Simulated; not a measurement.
```xyz
27

Fe    0.8425   -0.0018    0.8362
Br    0.5658   -0.0046    3.1887
N     0.6524    0.0014   -1.3913
C     0.7900    0.0006   -2.5497
C     0.9950   -0.0005   -3.9858
H     2.0801   -0.0424   -4.2094
H     0.5724    0.9203   -4.4349
H     0.5002   -0.8796   -4.4446
Br    3.1931   -0.0044    0.5451
N    -1.3863    0.0009    0.6594
C    -2.5441    0.0034    0.8024
C    -3.9794    0.0071    1.0133
H    -4.1987    0.0634    2.0987
H    -4.4300   -0.9193    0.6049
H    -4.4404    0.8795    0.5087
N     0.6962    2.1313    0.6933
C     0.7976    3.2884    0.7985
C     0.9472    4.7218    0.9528
H     1.9704    5.0276    0.6548
H     0.7854    5.0036    2.0128
H     0.2121    5.2593    0.3210
N     0.6922   -2.1341    0.6861
C     0.7928   -3.2918    0.7853
C     0.9419   -4.7260    0.9324
H     0.7546   -5.0165    1.9859
H     1.9728   -5.0271    0.6573
H     0.2240   -5.2603    0.2784
```

Geometry: PBE-D4/def2-SVP.

Theory: UKS PBE0-D4/def2-TZVP.

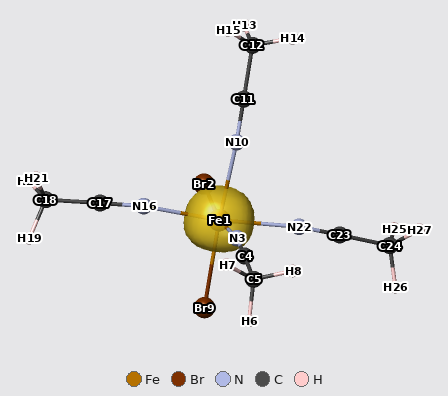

C8H12Br2FeN4 (charge +1, sextet). Isosurface of the spin density (α minus β) at +0.15 e/Å³ (yellow), seen at an oblique angle.

Question: Which atoms carry the spin?

Answer: The unpaired spin (5 electrons) lies mostly on Fe1 (about 4.1), Br2 (about 0.3) and Br9 (about 0.3), in electrons by Hirshfeld's partition.

Cost: the PBE0-D4/def2-TZVP single point behind this (27 atoms in its input) took 41 s (wall time) on 8 threads of Intel Xeon 6975P-C. The command was `dft run in.yaml --threads 8 --pin off --events-out ev --progress --plain --max-ram 19148MiB`. The host was shared with other jobs. The program was a development build.
